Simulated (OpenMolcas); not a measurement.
Run report: C₇H₈OSi, energy and gradient calculation (part 2 of 3)

The same run, continued: C₇H₈OSi; B3LYP/6-31G*, RKS (OpenMolcas 26.06). The geometry comes from this level: GFN2-xTB.

Geometry of the input (Å):
```
C  -0.7125  -1.7877  0.0000
C  -1.4632  -0.6930  0.0000
C  -0.9741  0.7465  -0.0000
C  -0.1829  0.9935  1.2625
C  1.0436  0.5131  1.4314
Si 1.6361  -0.5533  -0.0000
C  1.0436  0.5131  -1.4314
C  -0.1829  0.9935  -1.2625
O  0.6325  -1.8693  -0.0000
H  -1.1740  -2.7696  0.0000
H  -2.5336  -0.8300  -0.0000
H  -1.8528  1.3975  -0.0000
H  -0.6883  1.5694  2.0289
H  1.5816  0.7002  2.3484
H  2.9336  -1.1934  -0.0000
H  1.5816  0.7002  -2.3484
H  -0.6883  1.5694  -2.0289
```

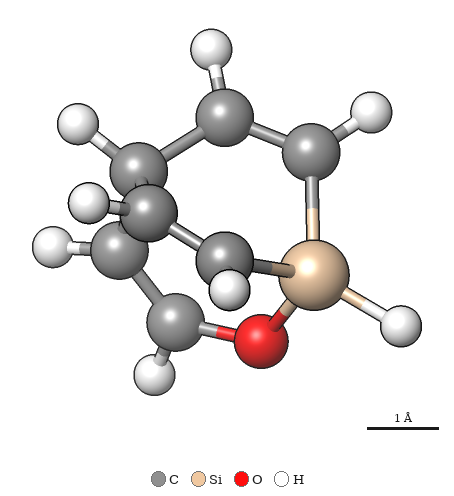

Fig. 1: The structure (ball-and-stick view, seen at a tilt).

### The program's output, continued
```
Iter     Tot. B3LYP      One-elec.       Two-elec.     Energy      Max Dij or  Max Fij      DNorm      TNorm      AccCon     Time
         Energy          Energy          Energy        Change      Delta Norm                                                in Sec.
   1  -635.455324749 -1949.847692578   793.499628419   0.00E+00    5.17E-01*   9.81E-02*    9.77E+00   2.88E+02   None         9.
   2  -635.379811330 -1970.853611171   814.581060432   7.55E-02*   2.68E-01*   1.23E-01*    4.18E+00   2.93E+02   EDIIS        6.
   3  -636.024612547 -1963.871829011   806.954477055  -6.45E-01*   3.01E-01*   6.09E-02*    2.06E+00   2.91E+02   EDIIS        6.
   4  -636.032958131 -1958.585889648   801.660192108  -8.35E-03*   6.25E-02*   3.18E-02*    1.87E+00   2.90E+02   EDIIS        6.
   5  -636.217807001 -1963.268699113   806.158152703  -1.85E-01*   7.06E-02*   1.52E-02*    5.34E-01   2.91E+02   c2DIIS       6.
   6  -636.207725975 -1961.225705910   804.125240526   1.01E-02*   1.97E-01*   2.05E-02*    5.94E-01   2.90E+02   QNRc2DIIS    6.
   7  -636.177864381 -1963.015502425   805.944898635   2.99E-02*   1.23E-01*   3.39E-02*    8.47E-01   2.91E+02   QNRc2DIIS    6.
   8  -636.228259460 -1962.557768425   805.436769555  -5.04E-02*   1.46E-02*   4.15E-03*    5.05E-01   2.91E+02   QNRc2DIIS    6.
   9  -636.228808271 -1962.232576107   805.111028426  -5.49E-04*   2.02E-03*   8.47E-04*    6.83E-02   2.91E+02   QNRc2DIIS    6.
  10  -636.228824419 -1962.198556854   805.076993026  -1.61E-05*   3.01E-04*   3.39E-04*    1.12E-02   2.91E+02   QNRc2DIIS    6.
  11  -636.228825992 -1962.199092376   805.077526974  -1.57E-06*   2.42E-03*   3.00E-04*    1.86E-03   2.91E+02   QNRc2DIIS    6.
  12  -636.228829674 -1962.198097732   805.076528648  -3.68E-06*   6.59E-04*   1.77E-04*    1.47E-02   2.91E+02   QNRc2DIIS    6.
  13  -636.228830522 -1962.191301692   805.069731760  -8.48E-07*   7.41E-05*   7.46E-06*    3.43E-03   2.91E+02   QNRc2DIIS    6.
  14  -636.228830523 -1962.191180933   805.069611000  -5.68E-10*   3.67E-05*   7.37E-06*    4.31E-04   2.91E+02   QNRc2DIIS    6.
  15  -636.228830527 -1962.191300812   805.069730876  -3.52E-09*   6.13E-06    1.14E-06*    1.95E-04   2.91E+02   QNRc2DIIS    6.
  16  -636.228830527 -1962.191288074   805.069718138  -5.09E-11    2.30E-06    4.74E-07*    3.72E-05   2.91E+02   QNRc2DIIS    6.
  17  -636.228830527 -1962.191265053   805.069695117  -9.78E-12    5.87E-07    1.05E-07*    1.22E-05   2.91E+02   QNRc2DIIS    6.
  18  -636.228830527 -1962.191276205   805.069706269  -8.19E-12    1.26E-07    1.40E-08     3.36E-06   2.91E+02   QNRc2DIIS    6.

       Convergence after  18 Iterations
--

 *****************************************************************************************************************************
 *                                             SCF/KS-DFT Program, Final results                                             *
 *                                                       Final Results                                                       *
 *****************************************************************************************************************************

::    Total KS-DFT energy                            -636.2288305266
      One-electron energy                           -1962.1912762046
      Two-electron energy                             805.0697062686
      Nuclear repulsion energy                        520.8927394094
      Kinetic energy (interpolated)                   633.6283925645
      Virial theorem                                    1.0041040427
      Total spin, S(S+1)                                0.0000000000
      Total spin, S                                     0.0000000000
      Max non-diagonal density matrix element           0.0000000495
      Max non-diagonal Fock matrix element              0.0000000036

      All orbitals with orbital energies smaller than  E(LUMO)+0.5 are printed

++    Molecular orbitals:
      -------------------

      Title: RKS-DFT orbitals

      Molecular orbitals for symmetry species 1: a

      Basis set list:
        1 C1     1s                 31 C3     1s                 61 C5     2px                91 C7     1s                121 O9     2px
        2 C1     1s                 32 C3     2px                62 C5     2py                92 C7     2px               122 O9     2py
        3 C1     1s                 33 C3     2px                63 C5     2py                93 C7     2px               123 O9     2py
        4 C1     2px                34 C3     2py                64 C5     2pz                94 C7     2py               124 O9     2pz
        5 C1     2px                35 C3     2py                65 C5     2pz                95 C7     2py               125 O9     2pz
        6 C1     2py                36 C3     2pz                66 C5     3d2-               96 C7     2pz               126 O9     3d2-
        7 C1     2py                37 C3     2pz                67 C5     3d1-               97 C7     2pz               127 O9     3d1-
        8 C1     2pz                38 C3     3d2-               68 C5     3d0                98 C7     3d2-              128 O9     3d0
        9 C1     2pz                39 C3     3d1-               69 C5     3d1+               99 C7     3d1-              129 O9     3d1+
       10 C1     3d2-               40 C3     3d0                70 C5     3d2+              100 C7     3d0               130 O9     3d2+
       11 C1     3d1-               41 C3     3d1+               71 SI6    1s                101 C7     3d1+              131 H10    1s
       12 C1     3d0                42 C3     3d2+               72 SI6    1s                102 C7     3d2+              132 H10    1s
       13 C1     3d1+               43 C4     1s                 73 SI6    1s                103 C8     1s                133 H11    1s
       14 C1     3d2+               44 C4     1s                 74 SI6    1s                104 C8     1s                134 H11    1s
       15 C2     1s                 45 C4     1s                 75 SI6    2px               105 C8     1s                135 H12    1s
       16 C2     1s                 46 C4     2px                76 SI6    2px               106 C8     2px               136 H12    1s
       17 C2     1s                 47 C4     2px                77 SI6    2px               107 C8     2px               137 H13    1s
       18 C2     2px                48 C4     2py                78 SI6    2py               108 C8     2py               138 H13    1s
       19 C2     2px                49 C4     2py                79 SI6    2py               109 C8     2py               139 H14    1s
       20 C2     2py                50 C4     2pz                80 SI6    2py               110 C8     2pz               140 H14    1s
       21 C2     2py                51 C4     2pz                81 SI6    2pz               111 C8     2pz               141 H15    1s
       22 C2     2pz                52 C4     3d2-               82 SI6    2pz               112 C8     3d2-              142 H15    1s
       23 C2     2pz                53 C4     3d1-               83 SI6    2pz               113 C8     3d1-              143 H16    1s
       24 C2     3d2-               54 C4     3d0                84 SI6    3d2-              114 C8     3d0               144 H16    1s
       25 C2     3d1-               55 C4     3d1+               85 SI6    3d1-              115 C8     3d1+              145 H17    1s
       26 C2     3d0                56 C4     3d2+               86 SI6    3d0               116 C8     3d2+              146 H17    1s
       27 C2     3d1+               57 C5     1s                 87 SI6    3d1+              117 O9     1s
       28 C2     3d2+               58 C5     1s                 88 SI6    3d2+              118 O9     1s
       29 C3     1s                 59 C5     1s                 89 C7     1s                119 O9     1s
       30 C3     1s                 60 C5     2px                90 C7     1s                120 O9     2px

  Index Energy  Occupation Coefficients ...

    1  -66.1340    2.0000         71 SI6    1s     ( 0.997),

    2  -19.1492    2.0000        117 O9     1s     ( 0.995),

    3  -10.2277    2.0000          1 C1     1s     ( 0.995),

    4  -10.1949    2.0000         29 C3     1s     ( 0.995),

    5  -10.1887    2.0000         43 C4     1s     (-0.704),   103 C8     1s     ( 0.704),

    6  -10.1887    2.0000         43 C4     1s     ( 0.703),   103 C8     1s     ( 0.703),

    7  -10.1700    2.0000         15 C2     1s     ( 0.995),

    8  -10.1576    2.0000         57 C5     1s     (-0.704),    89 C7     1s     (-0.704),

    9  -10.1576    2.0000         57 C5     1s     ( 0.704),    89 C7     1s     (-0.704),

   10   -5.2901    2.0000         72 SI6    1s     ( 1.027),

   11   -3.6503    2.0000         75 SI6    2px    ( 0.743),    78 SI6    2py    ( 0.655),

   12   -3.6474    2.0000         75 SI6    2px    (-0.655),    78 SI6    2py    ( 0.743),

   13   -3.6472    2.0000         81 SI6    2pz    ( 0.991),

   14   -1.0370    2.0000        118 O9     1s     ( 0.443),   119 O9     1s     ( 0.455),

   15   -0.8363    2.0000         16 C2     1s     ( 0.145),    29 C3     1s     (-0.132),    30 C3     1s     ( 0.239),    31 C3     1s     ( 0.236),
                                  44 C4     1s     ( 0.185),   104 C8     1s     ( 0.185),

   16   -0.7507    2.0000          2 C1     1s     (-0.230),     3 C1     1s     (-0.146),    15 C2     1s     ( 0.137),    16 C2     1s     (-0.260),
                                  17 C2     1s     (-0.190),    73 SI6    1s     ( 0.142),

   17   -0.7472    2.0000         43 C4     1s     ( 0.119),    44 C4     1s     (-0.229),    45 C4     1s     (-0.174),    58 C5     1s     (-0.204),
                                  59 C5     1s     (-0.155),    90 C7     1s     ( 0.204),    91 C7     1s     ( 0.155),   103 C8     1s     (-0.119),
                                 104 C8     1s     ( 0.229),   105 C8     1s     ( 0.174),

   18   -0.6751    2.0000          2 C1     1s     ( 0.181),     3 C1     1s     ( 0.138),    20 C2     2py    (-0.159),    30 C3     1s     (-0.240),
                                  31 C3     1s     (-0.205),    46 C4     2px    ( 0.128),    58 C5     1s     ( 0.166),    59 C5     1s     ( 0.133),
                                  90 C7     1s     ( 0.166),    91 C7     1s     ( 0.133),   106 C8     2px    ( 0.128),

   19   -0.6143    2.0000         16 C2     1s     ( 0.170),    73 SI6    1s     ( 0.313),   120 O9     2px    ( 0.284),

   20   -0.5645    2.0000         36 C3     2pz    (-0.199),    44 C4     1s     (-0.157),    45 C4     1s     (-0.131),    46 C4     2px    ( 0.156),
                                  58 C5     1s     ( 0.181),    59 C5     1s     ( 0.162),    82 SI6    2pz    ( 0.103),    90 C7     1s     (-0.181),
                                  91 C7     1s     (-0.162),   104 C8     1s     ( 0.157),   105 C8     1s     ( 0.131),   106 C8     2px    (-0.156),
                                 137 H13    1s     (-0.112),   139 H14    1s     ( 0.115),   143 H16    1s     (-0.115),   145 H17    1s     ( 0.112),

   21   -0.5250    2.0000          4 C1     2px    (-0.108),    17 C2     1s     ( 0.096),    18 C2     2px    (-0.166),    31 C3     1s     (-0.099),
                                  32 C3     2px    (-0.132),    48 C4     2py    ( 0.095),    50 C4     2pz    ( 0.171),    64 C5     2pz    ( 0.117),
                                  73 SI6    1s     (-0.097),    79 SI6    2py    (-0.122),    96 C7     2pz    (-0.117),   108 C8     2py    ( 0.095),
                                 110 C8     2pz    (-0.171),   119 O9     1s     ( 0.122),   120 O9     2px    ( 0.171),   133 H11    1s     ( 0.122),
                                 137 H13    1s     ( 0.127),   145 H17    1s     ( 0.127),

   22   -0.5097    2.0000          4 C1     2px    ( 0.114),     6 C1     2py    (-0.178),    18 C2     2px    (-0.116),    20 C2     2py    ( 0.159),
                                  30 C3     1s     ( 0.108),    32 C3     2px    (-0.185),    33 C3     2px    (-0.104),    44 C4     1s     (-0.117),
                                  45 C4     1s     (-0.095),    58 C5     1s     ( 0.107),    59 C5     1s     ( 0.116),    60 C5     2px    ( 0.131),
                                  79 SI6    2py    ( 0.108),    90 C7     1s     ( 0.107),    91 C7     1s     ( 0.116),    92 C7     2px    ( 0.131),
                                 104 C8     1s     (-0.117),   105 C8     1s     (-0.095),   120 O9     2px    (-0.148),   122 O9     2py    (-0.139),
                                 135 H12    1s     ( 0.127),   139 H14    1s     ( 0.114),   143 H16    1s     ( 0.114),

   23   -0.4979    2.0000          4 C1     2px    (-0.212),     6 C1     2py    (-0.192),    20 C2     2py    (-0.143),    34 C3     2py    ( 0.182),
                                  73 SI6    1s     ( 0.275),   120 O9     2px    ( 0.168),   131 H10    1s     ( 0.190),

   24   -0.4588    2.0000          6 C1     2py    ( 0.210),    18 C2     2px    ( 0.235),    46 C4     2px    (-0.130),    60 C5     2px    ( 0.133),
                                  73 SI6    1s     ( 0.130),    92 C7     2px    ( 0.133),   106 C8     2px    (-0.130),   122 O9     2py    ( 0.185),
                                 123 O9     2py    ( 0.122),   133 H11    1s     (-0.153),

   25   -0.4427    2.0000         36 C3     2pz    (-0.112),    46 C4     2px    (-0.098),    48 C4     2py    ( 0.161),    50 C4     2pz    ( 0.165),
                                  60 C5     2px    ( 0.133),    64 C5     2pz    ( 0.177),    82 SI6    2pz    (-0.098),    92 C7     2px    (-0.133),
                                  96 C7     2pz    ( 0.177),   106 C8     2px    ( 0.098),   108 C8     2py    (-0.161),   110 C8     2pz    ( 0.165),
                                 124 O9     2pz    (-0.143),   125 O9     2pz    (-0.094),   137 H13    1s     ( 0.137),   138 H13    1s     ( 0.105),
                                 139 H14    1s     ( 0.123),   140 H14    1s     ( 0.098),   143 H16    1s     (-0.123),   144 H16    1s     (-0.098),
                                 145 H17    1s     (-0.137),   146 H17    1s     (-0.105),

   26   -0.4183    2.0000          8 C1     2pz    ( 0.156),    36 C3     2pz    ( 0.185),    46 C4     2px    (-0.211),    60 C5     2px    ( 0.197),
                                  82 SI6    2pz    ( 0.156),    92 C7     2px    (-0.197),   106 C8     2px    ( 0.211),   124 O9     2pz    ( 0.275),
                                 125 O9     2pz    ( 0.177),

   27   -0.4094    2.0000          4 C1     2px    (-0.200),    18 C2     2px    ( 0.142),    31 C3     1s     ( 0.142),    73 SI6    1s     (-0.266),
                                  76 SI6    2px    (-0.147),   120 O9     2px    ( 0.264),   121 O9     2px    ( 0.137),   141 H15    1s     (-0.156),
                                 142 H15    1s     (-0.156),

   28   -0.4002    2.0000         18 C2     2px    (-0.188),    20 C2     2py    (-0.191),    34 C3     2py    ( 0.294),    76 SI6    2px    (-0.181),
                                 122 O9     2py    ( 0.199),

   29   -0.3754    2.0000         36 C3     2pz    (-0.256),   124 O9     2pz    ( 0.407),   125 O9     2pz    ( 0.282),

   30   -0.3652    2.0000          6 C1     2py    ( 0.151),    17 C2     1s     ( 0.153),    32 C3     2px    ( 0.278),    50 C4     2pz    (-0.148),
                                  76 SI6    2px    ( 0.184),   110 C8     2pz    ( 0.148),   122 O9     2py    (-0.220),   131 H10    1s     (-0.146),
                                 132 H10    1s     (-0.148),

   31   -0.3429    2.0000          6 C1     2py    (-0.164),    18 C2     2px    (-0.114),    32 C3     2px    ( 0.188),    34 C3     2py    (-0.123),
                                  46 C4     2px    (-0.201),    60 C5     2px    ( 0.164),    62 C5     2py    (-0.111),    76 SI6    2px    (-0.213),
                                  92 C7     2px    ( 0.164),    94 C7     2py    (-0.111),   106 C8     2px    (-0.201),   122 O9     2py    ( 0.153),
                                 135 H12    1s     (-0.171),   136 H12    1s     (-0.179),   141 H15    1s     (-0.158),   142 H15    1s     (-0.173),

   32   -0.3109    2.0000         79 SI6    2py    (-0.270),   122 O9     2py    ( 0.379),   123 O9     2py    ( 0.253),

   33   -0.2977    2.0000          8 C1     2pz    ( 0.175),    22 C2     2pz    ( 0.191),    64 C5     2pz    ( 0.220),    82 SI6    2pz    (-0.341),
                                  96 C7     2pz    ( 0.220),

   34   -0.2641    2.0000         20 C2     2py    ( 0.186),    34 C3     2py    (-0.154),    48 C4     2py    ( 0.202),    49 C4     2py    ( 0.138),
                                  62 C5     2py    ( 0.239),    63 C5     2py    ( 0.171),    94 C7     2py    ( 0.239),    95 C7     2py    ( 0.171),
                                 108 C8     2py    ( 0.202),   109 C8     2py    ( 0.138),   122 O9     2py    ( 0.176),

   35   -0.2522    2.0000         48 C4     2py    (-0.204),    49 C4     2py    (-0.158),    50 C4     2pz    ( 0.200),    62 C5     2py    (-0.230),
                                  63 C5     2py    (-0.156),    94 C7     2py    ( 0.230),    95 C7     2py    ( 0.156),   108 C8     2py    ( 0.204),
                                 109 C8     2py    ( 0.158),   110 C8     2pz    ( 0.200),   124 O9     2pz    (-0.172),   125 O9     2pz    (-0.130),

   36   -0.2123    2.0000          8 C1     2pz    (-0.293),     9 C1     2pz    (-0.195),    22 C2     2pz    (-0.356),    23 C2     2pz    (-0.284),
                                 124 O9     2pz    ( 0.288),   125 O9     2pz    ( 0.248),
```

Time and hardware: the OpenMolcas run behind this (17 atoms in its input) took 3.5 min on one thread of Arm Neoverse V1. Launch command: `pymolcas calc.input > calc.log`. The host was shared with other jobs, which can slow a run.
